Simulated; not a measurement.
# C6H17NO3Zr (SMILES C[O][Zr]([OH])([NH]C(C)(C)C)[O]C): what the fields show

Input

```
crystal:
  periodic: [false, false, false]
  atoms:
    - {symbol: C, position_ang: [-0.905386, 1.235147, -4.054262]}
    - {symbol: O, position_ang: [-0.773420, 0.709576, -2.777470]}
    - {symbol: Zr, position_ang: [-0.600850, -0.425357, -1.233396]}
    - {symbol: O, position_ang: [-2.207271, -1.480544, -0.943267]}
    - {symbol: N, position_ang: [-0.291243, 0.886990, 0.307277]}
    - {symbol: C, position_ang: [-0.003988, 0.662301, 1.716357]}
    - {symbol: C, position_ang: [0.021771, -0.842592, 1.963570]}
    - {symbol: C, position_ang: [-1.091427, 1.299964, 2.580411]}
    - {symbol: C, position_ang: [1.355620, 1.259421, 2.078148]}
    - {symbol: O, position_ang: [0.903893, -1.625869, -1.385663]}
    - {symbol: C, position_ang: [1.953678, -2.527025, -1.369696]}
    - {symbol: H, position_ang: [-1.875327, 0.968348, -4.489391]}
    - {symbol: H, position_ang: [-0.116835, 0.861112, -4.717324]}
    - {symbol: H, position_ang: [-0.834759, 2.328241, -4.025054]}
    - {symbol: H, position_ang: [-3.042212, -1.804387, -0.622822]}
    - {symbol: H, position_ang: [-0.324466, 1.880274, 0.103795]}
    - {symbol: H, position_ang: [0.220930, -1.063725, 3.014178]}
    - {symbol: H, position_ang: [-0.940806, -1.295416, 1.704466]}
    - {symbol: H, position_ang: [0.804728, -1.321002, 1.367301]}
    - {symbol: H, position_ang: [-1.136575, 2.378600, 2.404461]}
    - {symbol: H, position_ang: [-0.900772, 1.140818, 3.645704]}
    - {symbol: H, position_ang: [-2.067293, 0.876259, 2.333074]}
    - {symbol: H, position_ang: [1.362123, 2.337329, 1.892365]}
    - {symbol: H, position_ang: [1.595400, 1.098652, 3.133275]}
    - {symbol: H, position_ang: [2.140756, 0.806907, 1.468421]}
    - {symbol: H, position_ang: [1.588852, -3.555290, -1.479576]}
    - {symbol: H, position_ang: [2.510892, -2.463944, -0.426279]}
    - {symbol: H, position_ang: [2.653976, -2.324778, -2.188600]}
basis:
  gaussian: {orbitals: def2-TZVPP}
hamiltonian: {xc: pbe0, dispersion: d4}
output: {orbitals: {seedname: orbitals}}
```

Launched as:

```sh
dft run in.yaml --threads 10 --pin off --events-out ev --progress --plain --max-ram 110592MiB --backend cuda --devices 0, --max-vram 75GiB
```

Geometry: PBE0-D4/def2-TZVP; core potentials replace the inner electrons of Zr.

Method: RKS PBE0-D4/def2-TZVPP.

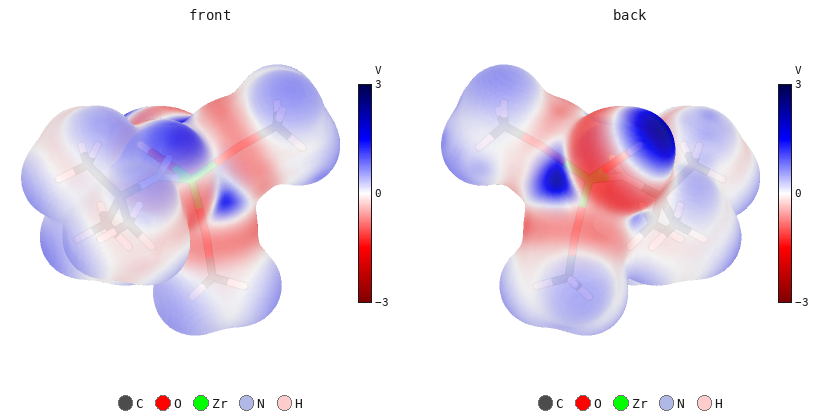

Figure 1. The molecular electrostatic potential painted on the density surface at 0.002 e/bohr³, seen from the front and from behind; red is negative and blue positive.

Where is the surface potential most negative and most positive?

The most negative region (about −1.2 V) lies over O4, the most positive (about +2.1 V) over Zr3 and H15. O4 is a likely acceptor of a hydrogen bond.

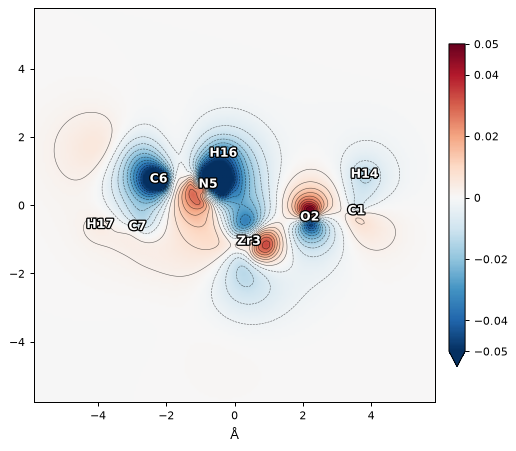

Figure 2. The HOMO on the plane of atoms O2, Zr3 and N5 (values in Å⁻³ᐟ²; the overall sign is arbitrary).

Describe this orbital and give its energy.

By Hirshfeld shares it lies mainly on N5 (about 55 %), Zr3 (about 10 %) and C6 (about 5 %). Its energy is −6.30 eV.

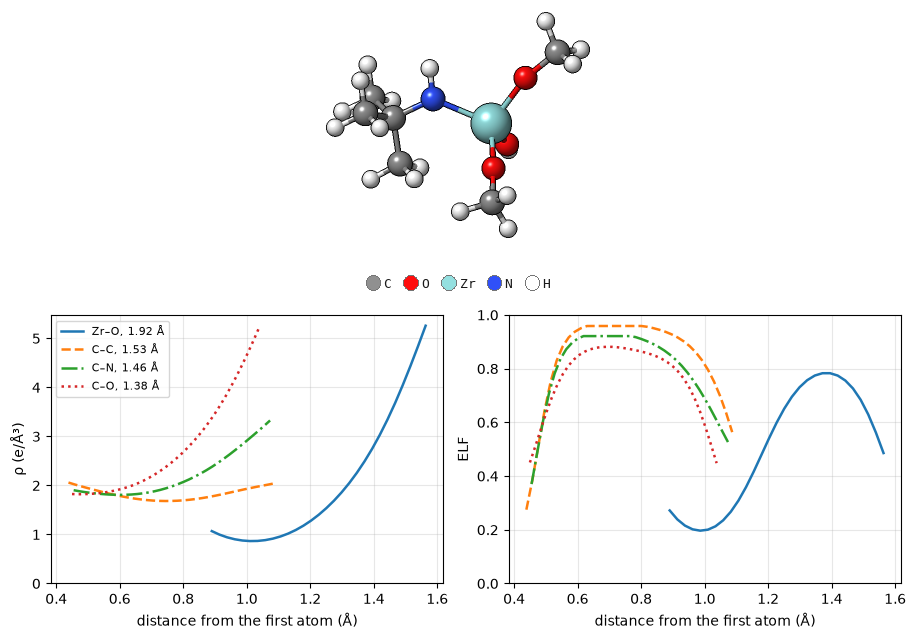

Figure 3. Electron density and electron localisation function along straight lines between neighbouring atoms. The curves leave out the atomic cores. The structure is drawn too.

Compare the contacts.

Zr–O (1.92 Å): the density is about 0.9 e/Å³ at the midpoint; the ELF peaks at about 0.80 in the valence shell of O, 0.5 Å from its nucleus, and drops to about 0.20 between the two atoms.
C–C (1.53 Å): the density is about 1.7 e/Å³ at the midpoint; the ELF peaks at about 0.95 between the atoms: a shared electron pair.
C–N (1.46 Å): the density is about 1.9 e/Å³ at the midpoint; the ELF peaks at about 0.90 between the atoms; a covalent bond.
C–O (1.38 Å): the density is about 2.2 e/Å³ at the midpoint, with its minimum of 1.8 e/Å³ about 0.5 Å from C; the ELF peaks at about 0.90 between the atoms, as expected for a polar covalent bond.

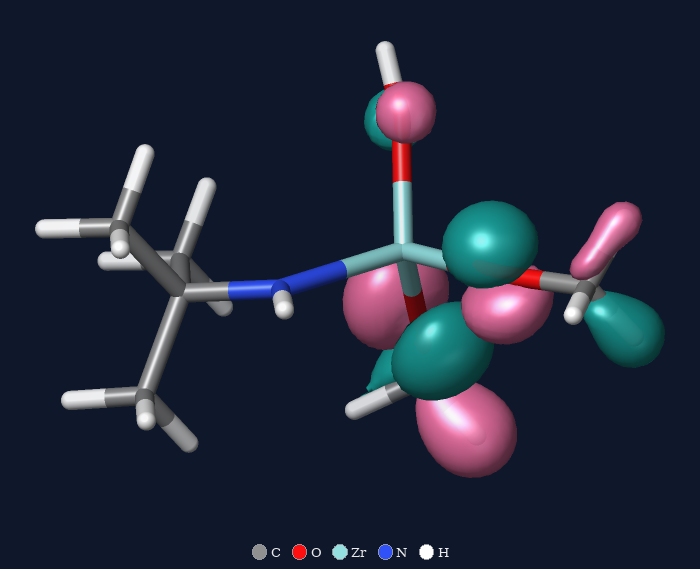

Figure 4. The HOMO−1 at ±0.15 Å⁻³ᐟ² (teal and pink are the two phases), seen from one side.

Where does this orbital lie, and at what energy?

By Hirshfeld shares it lies mainly on O10 (about 40 %), O2 (about 20 %), C11 (about 10 %) and H28 (about 5 %). Its energy is −7.67 eV.

Cost: the PBE0-D4/def2-TZVPP single point behind this (28 atoms in its input) took 2.3 s of wall time on one NVIDIA H100 GPU, with 10 threads of AMD EPYC 7R13. The host was shared, so the time is rough. The program was a development build.
